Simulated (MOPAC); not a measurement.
Frequency calculation of CH₅ClN₂W (part 1 of 3)

CH₅ClN₂W, SMILES [CH3][W](=[NH])(=[NH])[Cl], computed with PM7-, closed shell (MOPAC 23.2.5).

The geometry was optimised with PM7-.

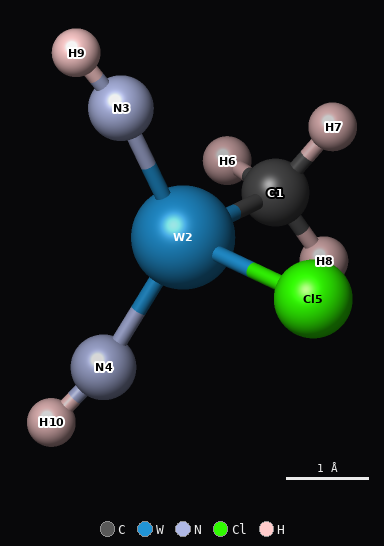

Fig. 1: The structure (ball-and-stick view, seen at a tilt; atoms are numbered from 1 in the order of the input). Sticks mark near contacts.

The input (job.mop):
```
PM7- CHARGE=0 FORCE THERMO AUX(PRECISION=6) T=10M THREADS=1


C     -1.362191 +1     0.241571 +1    -0.327442 +1
W      0.551371 +1     0.234468 +1     0.126615 +1
N      0.746618 +1    -0.322729 +1     1.979377 +1
N      1.544426 +1    -0.477563 +1    -1.386048 +1
Cl     1.051422 +1     2.537419 +1     0.139344 +1
H     -1.783058 +1    -0.782672 +1    -0.382105 +1
H     -1.970884 +1     0.781118 +1     0.423911 +1
H     -1.558641 +1     0.704383 +1    -1.314064 +1
H      0.972248 +1    -0.730149 +1     2.811621 +1
H      2.110510 +1    -0.951111 +1    -1.990073 +1
```

Run as:
```bash
mopac job.mop
```

The program's output:
```
MOPAC v23.2.5
PM7- CALCULATION RESULTS

 *  PM7        - The PM7 Hamiltonian to be used
 *
 *
 *
 *                 CHARGE ON SYSTEM = 0
 *
 *
 *
 *  FORCE      - FORCE CALCULATION SPECIFIED
 *  THREADS=1  - MULTI-THREADING NOT USED
 *  AUX        - OUTPUT AUXILIARY INFORMATION
 *  THERMO     - THERMODYNAMIC QUANTITIES TO BE CALCULATED
PM7- CHARGE=0 FORCE THERMO AUX(PRECISION=6) T=10M THREADS=1

   ATOM   CHEMICAL          X               Y               Z
  NUMBER   SYMBOL      (ANGSTROMS)     (ANGSTROMS)     (ANGSTROMS)

     1       C         -1.36219100  *   0.24157100  *  -0.32744200  *
     2       W          0.55137100  *   0.23446800  *   0.12661500  *
     3       N          0.74661800  *  -0.32272900  *   1.97937700  *
     4       N          1.54442600  *  -0.47756300  *  -1.38604800  *
     5      Cl          1.05142200  *   2.53741900  *   0.13934400  *
     6       H         -1.78305800  *  -0.78267200  *  -0.38210500  *
     7       H         -1.97088400  *   0.78111800  *   0.42391100  *
     8       H         -1.55864100  *   0.70438300  *  -1.31406400  *
     9       H          0.97224800  *  -0.73014900  *   2.81162100  *
    10       H          2.11051000  *  -0.95111100  *  -1.99007300  *

          CARTESIAN COORDINATES

    NO.       ATOM           X           Y           Z

     1         C         -1.3622      0.2416     -0.3274
     2         W          0.5514      0.2345      0.1266
     3         N          0.7466     -0.3227      1.9794
     4         N          1.5444     -0.4776     -1.3860
     5        Cl          1.0514      2.5374      0.1393
     6         H         -1.7831     -0.7827     -0.3821
     7         H         -1.9709      0.7811      0.4239
     8         H         -1.5586      0.7044     -1.3141
     9         H          0.9722     -0.7301      2.8116
    10         H          2.1105     -0.9511     -1.9901

           Empirical Formula: C H5 N2 W Cl  =    10 atoms

      MOLECULAR POINT GROUP   :   Cs

      RHF CALCULATION, NO. OF DOUBLY OCCUPIED LEVELS = 16

          HEAT OF FORMATION =      42.478087 KCALS/MOLE

          CARTESIAN COORDINATE DERIVATIVES

   NUMBER  ATOM         X            Y            Z

     1       C     -0.002072     0.000010     0.000678
     2       W      0.002781    -0.006382    -0.001212
     3       N      0.003183     0.004970     0.000509
     4       N     -0.003140     0.003928    -0.003394
     5      Cl     -0.001763     0.002379     0.000126
     6       H      0.000162    -0.002149     0.000565
     7       H      0.001336    -0.000498     0.001996
     8       H      0.000230    -0.000322    -0.002039
     9       H     -0.000445    -0.001644    -0.001453
    10       H     -0.000273    -0.000293     0.004225

 DIPOLE           X         Y         Z       TOTAL
 POINT-CHG.    -1.046     0.825     2.258     2.622
 HYBRID        -0.942    -0.054    -0.147     0.955
 SUM           -1.989     0.771     2.111     3.001

          GRADIENT NORM =   0.01318

          TIME FOR SCF CALCULATION =    0.01

          TIME FOR DERIVATIVES     =    0.00

          MOLECULAR WEIGHT =  264.37

          ROTATIONAL CONSTANTS IN CM(-1)

          A =    0.09528538   B =    0.06152521   C =    0.05757673

           PRINCIPAL MOMENTS OF INERTIA IN UNITS OF 10**(-40)*GRAM-CM**2

          A =      293.7780   B =      454.9802   C =      486.1817

          ORIENTATION OF MOLECULE IN FORCE CALCULATION

    NO.       ATOM         X         Y         Z

     1          C      -1.9881    0.0804    0.2198
     2          W      -0.0214    0.0804    0.2198
     3          N       0.5983    1.9235    0.2198
     4          N       0.5982   -1.3280    1.4088
     5         Cl       0.4597   -0.7118   -1.9469
     6          H      -2.4065    0.4312    1.1847
     7          H      -2.4088    0.7495   -0.5557
     8          H      -2.4087   -0.9307    0.0553
     9          H       1.0115    2.7683    0.3788
    10          H       1.0112   -1.8710    2.0753

    FIRST DERIVATIVES WILL BE USED IN THE CALCULATION OF SECOND DERIVATIVES

          ESTIMATED TIME TO COMPLETE CALCULATION =        0.94 SECONDS

    FOR POINT-GROUP Cs   THERE ARE   2 UNIQUE SYMMETRY FUNCTIONS.

 STEP:   1 TIME =     0.02 SECS, INTEGRAL =      0.02 TIME LEFT:    599.97
 STEP:   2 TIME =     0.01 SECS, INTEGRAL =      0.03 TIME LEFT:    599.96
 STEP:   3 TIME =     0.02 SECS, INTEGRAL =      0.04 TIME LEFT:    599.94
 STEP:   4 TIME =     0.01 SECS, INTEGRAL =      0.05 TIME LEFT:    599.93
 STEP:   5 TIME =     0.02 SECS, INTEGRAL =      0.07 TIME LEFT:    599.91
 STEP:   6 TIME =     0.02 SECS, INTEGRAL =      0.09 TIME LEFT:    599.90
 STEP:   7 TIME =     0.01 SECS, INTEGRAL =      0.10 TIME LEFT:    599.89
 STEP:   8 TIME =     0.02 SECS, INTEGRAL =      0.11 TIME LEFT:    599.87
 STEP:   9 TIME =     0.01 SECS, INTEGRAL =      0.12 TIME LEFT:    599.86
 STEP:  10                       INTEGRAL =      0.12 TIME LEFT:    599.86
 STEP:  11                       INTEGRAL =      0.12 TIME LEFT:    599.86
 STEP:  12                       INTEGRAL =      0.12 TIME LEFT:    599.86
 STEP:  13 TIME =     0.02 SECS, INTEGRAL =      0.14 TIME LEFT:    599.84
 STEP:  14 TIME =     0.01 SECS, INTEGRAL =      0.15 TIME LEFT:    599.83
 STEP:  15 TIME =     0.02 SECS, INTEGRAL =      0.17 TIME LEFT:    599.82
 STEP:  16 TIME =     0.01 SECS, INTEGRAL =      0.18 TIME LEFT:    599.80
 STEP:  17 TIME =     0.01 SECS, INTEGRAL =      0.19 TIME LEFT:    599.79
 STEP:  18 TIME =     0.02 SECS, INTEGRAL =      0.21 TIME LEFT:    599.78
 STEP:  19 TIME =     0.01 SECS, INTEGRAL =      0.22 TIME LEFT:    599.77
 STEP:  20 TIME =     0.01 SECS, INTEGRAL =      0.23 TIME LEFT:    599.75
 STEP:  21 TIME =     0.01 SECS, INTEGRAL =      0.24 TIME LEFT:    599.74
 STEP:  22                       INTEGRAL =      0.24 TIME LEFT:    599.74
 STEP:  23                       INTEGRAL =      0.24 TIME LEFT:    599.74
 STEP:  24                       INTEGRAL =      0.24 TIME LEFT:    599.74
 STEP:  25 TIME =     0.01 SECS, INTEGRAL =      0.25 TIME LEFT:    599.73
 STEP:  26 TIME =     0.01 SECS, INTEGRAL =      0.27 TIME LEFT:    599.72
 STEP:  27 TIME =     0.02 SECS, INTEGRAL =      0.28 TIME LEFT:    599.70
 STEP:  28                       INTEGRAL =      0.28 TIME LEFT:    599.70
 STEP:  29                       INTEGRAL =      0.28 TIME LEFT:    599.70
 STEP:  30                       INTEGRAL =      0.28 TIME LEFT:    599.70

(To convert to Hartree/Bohr^2, multiply by (10^(-21) x N x a0^2)/(4.184 x 627.51) =  0.0642)

           FORCE MATRIX IN MILLIDYNES/ANGSTROM

                  C  1       W  2       N  3       N  4      Cl  5       H  6
 ------------------------------------------------------------------------------
     C    1  12.376767
     W    2   5.564923  18.162490
     N    3   0.890720   8.470992  13.494107
     N    4   0.890920   8.470719   0.446865  13.494107
    Cl    5   0.627339   2.048987   0.269250   0.269206   2.456925
     H    6   3.361668   0.621999   0.029162   0.029246   0.020935   4.079116
     H    7   3.392003   0.639779   0.033761   0.020031   0.030485   0.432321
     H    8   3.391357   0.639741   0.020214   0.033789   0.030592   0.432127
     H    9   0.089540   0.346440   4.412675   0.042114   0.050841   0.010038
     H   10   0.089641   0.346529   0.042207   4.412676   0.050782   0.010063

                  H  7       H  8       H  9       H 10
 ------------------------------------------------------
     H    7   4.100004
     H    8   0.418094   4.100004
     H    9   0.013211   0.011266   4.644787
     H   10   0.011210   0.013175   0.021078   4.644787

          HEAT OF FORMATION =      42.478087 KCALS/MOLE

          ZERO POINT ENERGY      37.718 KCAL/MOL

           NORMAL COORDINATE ANALYSIS (Total motion = 1 Angstrom)

   Root No.       1         2         3         4         5         6         7         8

                 1 A"      1 A'      2 A"      3 A"      2 A'      3 A'      4 A'      4 A"

                 125.1     148.3     151.3     199.6     217.7     240.1     364.8     551.4

           1    0.0000   -0.0140    0.0000    0.0000   -0.0123   -0.0141   -0.0343    0.0000
           2    0.0009    0.0461    0.0057    0.1229   -0.0241    0.0064   -0.0149    0.0100
           3   -0.0003    0.1261   -0.0021   -0.0449   -0.0660    0.0176   -0.0408   -0.0037
           4   -0.0000   -0.0138   -0.0000   -0.0000   -0.0156   -0.0155    0.0182   -0.0000
           5   -0.0019   -0.0024   -0.0235   -0.0136    0.0055   -0.0059   -0.0283   -0.0009
           6    0.0007   -0.0067    0.0086    0.0050    0.0149   -0.0162   -0.0774    0.0003
           7    0.0003    0.0113    0.0370   -0.0822    0.0904    0.0912    0.0244    0.0229
           8   -0.0020   -0.0103   -0.0342    0.0172   -0.0307   -0.0414   -0.0236   -0.0146
           9    0.0022   -0.0410   -0.1550   -0.0052   -0.0621    0.1316   -0.0163    0.0196
          10   -0.0003    0.0113   -0.0369    0.0822    0.0905    0.0912    0.0244   -0.0229
          11   -0.0029   -0.0186    0.0739    0.0164   -0.0166    0.1165    0.0075   -0.0238
          12   -0.0004   -0.0379    0.1405   -0.0071   -0.0673    0.0739   -0.0277   -0.0055
          13    0.0000    0.0667    0.0000    0.0000    0.0077    0.0073   -0.1004    0.0000
          14    0.0102    0.0046    0.1019    0.0015    0.0036   -0.0053    0.1577    0.0015
          15   -0.0037    0.0126   -0.0372   -0.0005    0.0099   -0.0144    0.4313   -0.0006
          16    0.0001    0.0775    0.0000    0.0000   -0.0798    0.0112    0.0123    0.0000
          17    0.3180    0.0597   -0.0342    0.1562   -0.0343    0.0105   -0.0104    0.0154
          18   -0.1162    0.1634    0.0125   -0.0571   -0.0939    0.0287   -0.0285   -0.0056
          19    0.0110   -0.0585    0.0106    0.0905    0.0181   -0.0276   -0.0492    0.0394
          20   -0.2363    0.0586    0.0429    0.1800   -0.0344    0.0099   -0.0131    0.0318
          21   -0.2130    0.1628    0.0247   -0.0496   -0.0944    0.0281   -0.0182   -0.0101
          22   -0.0111   -0.0585   -0.0106   -0.0904    0.0181   -0.0276   -0.0492   -0.0394
          23   -0.0433    0.0602    0.0169    0.1696   -0.0346    0.0106   -0.0017    0.0308
          24    0.3152    0.1622   -0.0465   -0.0781   -0.0943    0.0278   -0.0223   -0.0128
          25   -0.0024    0.0318    0.0529   -0.0487    0.1274    0.1217    0.0159   -0.2950
          26   -0.0004   -0.0170   -0.0354   -0.0026   -0.0419   -0.0701   -0.0411    0.1763
          27    0.0005   -0.0590   -0.1880    0.0178   -0.0990    0.2020    0.0751   -0.2047
          28    0.0024    0.0318   -0.0529    0.0486    0.1274    0.1218    0.0160    0.2951
          29   -0.0007   -0.0251    0.0942   -0.0135   -0.0318    0.1837    0.0798    0.2666
          30   -0.0001   -0.0561    0.1665   -0.0119   -0.1027    0.1092    0.0308    0.0429

   Root No.       9        10        11        12        13        14        15        16

                 5 A'      6 A'      5 A"      7 A'      6 A"      8 A'      9 A'      7 A"

                 603.9     653.2     667.5     844.0     906.3     908.0    1074.2    1076.2

           1    0.0020   -0.0088    0.0000    0.0210   -0.0000    0.1499   -0.0496    0.0000
           2   -0.0005    0.0012    0.0016   -0.0240   -0.0681    0.0048   -0.0006    0.0045
           3   -0.0012    0.0033   -0.0006   -0.0657    0.0249    0.0131   -0.0016   -0.0016
           4    0.0015    0.0004   -0.0000   -0.0022   -0.0000   -0.0149   -0.0023   -0.0000
           5    0.0001    0.0009    0.0001    0.0009    0.0018   -0.0013   -0.0023   -0.0281
           6    0.0003    0.0025   -0.0000    0.0025   -0.0006   -0.0035   -0.0063    0.0103
           7   -0.0382    0.0099    0.0200    0.0022    0.0037    0.0116    0.0442    0.0684
           8    0.0172    0.0008   -0.0055    0.0057    0.0074    0.0362    0.1312    0.1949
           9   -0.0078   -0.0451   -0.0350   -0.0027   -0.0012   -0.0020    0.0006    0.0016
          10   -0.0382    0.0099   -0.0200    0.0022   -0.0037    0.0116    0.0442   -0.0683
          11   -0.0181   -0.0297    0.0184   -0.0061    0.0064   -0.0289   -0.0998    0.1480
          12    0.0051   -0.0339    0.0303    0.0016   -0.0039    0.0218    0.0851   -0.1269
          13    0.0003    0.0001    0.0000   -0.0015    0.0000   -0.0012    0.0005   -0.0000
          14   -0.0001   -0.0011   -0.0022   -0.0000   -0.0002    0.0020   -0.0012   -0.0006
          15   -0.0003   -0.0030    0.0008    0.0000    0.0001    0.0056   -0.0033    0.0002
          16   -0.0208   -0.0158    0.0000    0.4533    0.0000    0.1301   -0.1119   -0.0000
          17   -0.0041   -0.0004    0.0049    0.0513    0.0820    0.0041   -0.0099   -0.0080
          18   -0.0111   -0.0012   -0.0018    0.1407   -0.0300    0.0112   -0.0270    0.0029
          19    0.0103   -0.0080    0.0109   -0.1717    0.3513    0.2598   -0.1157   -0.0405
          20    0.0014   -0.0024    0.0056    0.0161    0.1188    0.0288   -0.0158   -0.0161
          21   -0.0058    0.0001   -0.0041    0.0969   -0.0493   -0.0503    0.0235    0.0090
          22    0.0103   -0.0080   -0.0109   -0.1717   -0.3513    0.2598   -0.1157    0.0405
          23   -0.0048    0.0019    0.0069    0.0503    0.1227   -0.0546    0.0273   -0.0181
          24   -0.0035   -0.0015   -0.0005    0.0844   -0.0390   -0.0198    0.0078    0.0035
          25    0.3750   -0.1054   -0.2352    0.0152    0.0346    0.0036    0.0575    0.0662
          26   -0.1961   -0.0250    0.0452   -0.0020   -0.0081    0.0364    0.1434    0.2169
          27    0.0834    0.4160    0.3712    0.0092    0.0087    0.0252   -0.0012    0.0087
          28    0.3751   -0.1053    0.2351    0.0151   -0.0346    0.0035    0.0575   -0.0661
          29    0.2035    0.2874   -0.2049    0.0074   -0.0118   -0.0116   -0.1103    0.1602
          30   -0.0627    0.3018   -0.3128    0.0057   -0.0014    0.0428    0.0916   -0.1466

   Root No.      17        18        19        20        21        22        23        24

                 8 A"     10 A'     11 A'     12 A'      9 A"     13 A'     10 A"     14 A'

                1208.6    1218.1    1391.7    2640.2    2649.2    2751.4    2894.1    2898.8
```

The MOPAC run behind this (10 atoms in its input) took 0.32 s of wall time on one thread of Arm Neoverse N1. The host was shared with other jobs.
